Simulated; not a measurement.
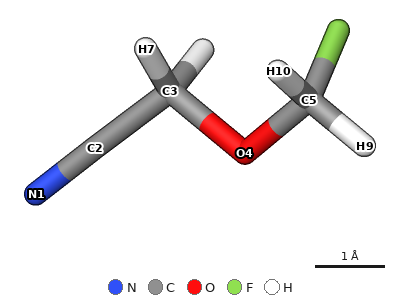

This is the input geometry for a relaxation of C3H4FNO (coarse preliminary run). The picture is a stick view, seen at a tilt.

The start comes from a force field.

Theory: RKS PBE-D4/def2-SVP.

Input
```yaml
crystal:
  periodic: [false, false, false]
  atoms:
    - {symbol: N, position_ang: [-2.023000, -1.715200, 1.938800]}
    - {symbol: C, position_ang: [-1.495300, -1.016400, 1.163200]}
    - {symbol: C, position_ang: [-0.816500, -0.155900, 0.184400]}
    - {symbol: O, position_ang: [0.687500, -0.448400, 0.187700]}
    - {symbol: C, position_ang: [1.339300, 0.477900, -0.596100]}
    - {symbol: F, position_ang: [0.753600, 0.584400, -1.800500]}
    - {symbol: H, position_ang: [-0.906500, 0.896200, 0.474100]}
    - {symbol: H, position_ang: [-1.156100, -0.304800, -0.810700]}
    - {symbol: H, position_ang: [2.371500, 0.159400, -0.658500]}
    - {symbol: H, position_ang: [1.328700, 1.471700, -0.079500]}
basis:
  gaussian: {orbitals: def2-SVP}
hamiltonian: {xc: pbe, dispersion: d4}
relax: {f_tol: 0.03, max_steps: 200}
```

Command:
```bash
dft run in.yaml --threads 4 --pin off --events-out ev --progress --plain --max-ram 10444MiB
```

Question: Where does the relaxation end?

Answer: Over 6 geometry steps the energy falls by 30.1 kJ/mol. Largest force component: 2.7 eV/Å at the start, 0.0097 eV/Å at the end. F6 moves most after the best rigid fit: 0.24 Å. Largest moves by element: F 0.24 Å, H 0.18 Å, O 0.12 Å, N 0.06 Å, C 0.06 Å. Among the contacts that change: C3–O4 1.532 → 1.421 Å, C3–H8 1.062 → 1.114 Å, C5–F6 1.343 → 1.384 Å, C5–H9 1.082 → 1.110 Å. Bond angles that change, for instance: O4–C3–H7 105.3° → 111.2°, O4–C3–H8 106.8° → 111.3°, C2–C3–H8 113.2° → 109.0°.

The structure at the end:

```xyz
10

N    -1.9751   -1.7526    1.9172
C    -1.4351   -1.0377    1.1649
C    -0.7804   -0.1318    0.2181
O     0.5961   -0.4680    0.1089
C     1.3342    0.4675   -0.5927
F     0.9520    0.5224   -1.9222
H    -0.9131    0.9180    0.5813
H    -1.2935   -0.2049   -0.7681
H     2.3927    0.1388   -0.5319
H     1.2055    1.4972   -0.1725
```

After the run, drawn alike:

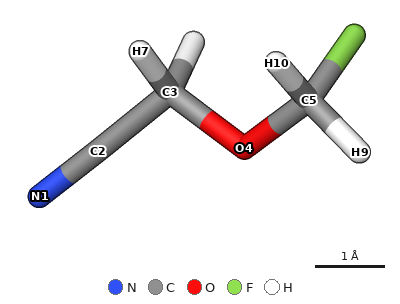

The run behind this (10 atoms in its input) took 7 s of wall time on 4 threads of Arm Neoverse V2. The host was shared, and the program was a development build.
